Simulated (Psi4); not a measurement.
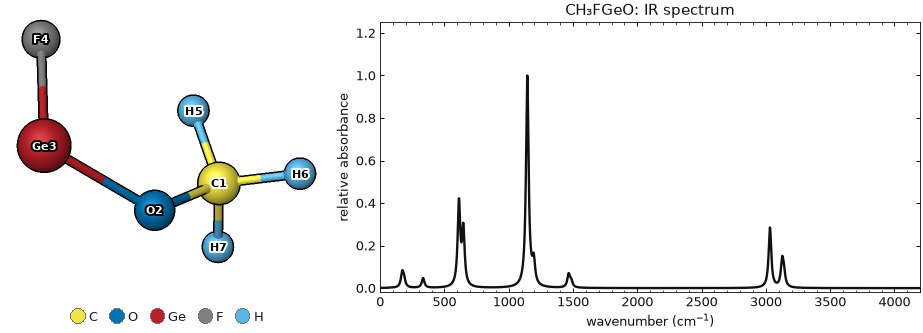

Infrared spectrum of CH₃FGeO, SMILES C[O][Ge][F], singlet. Unscaled harmonic wavenumbers and double-harmonic intensities, ωB97X-D/def2-SVP (dispersion in the functional's name), Psi4 1.11, at a geometry relaxed at this level, isolated molecule. Lorentzian lines of 24 cm⁻¹ full width. Close modes add up in the curve.

**Which is the highest mode?**

3140.0 cm⁻¹ (15.4 km/mol).

**List the modes.**

| cm⁻¹ | km/mol |
| --- | --- |
| 88.0 | 0.3 |
| 171.5 | 16.3 |
| 185.1 | 9.6 |
| 334.3 | 11.5 |
| 613.0 | 98.0 |
| 647.1 | 65.8 |
| 1144.5 | 248.1 |
| 1177.4 | 2.4 |
| 1194.6 | 27.0 |
| 1465.7 | 15.1 |
| 1483.2 | 4.0 |
| 1487.8 | 3.6 |
| 3031.5 | 70.6 |
| 3126.5 | 29.6 |
| 3140.0 | 15.4 |

Known limits of this run: closed-shell singlet; other spin states weren't compared here; double-zeta basis; one conformer of a flexible molecule.

Timing: the Psi4 run behind this (7 atoms in its input) needed 14 min of wall time on one thread of Intel Xeon at 2.5 GHz (Skylake/Cascade Lake). Command: `psi4 -n 1 calc.inp calc.out`. The host was shared, so the time is rough.
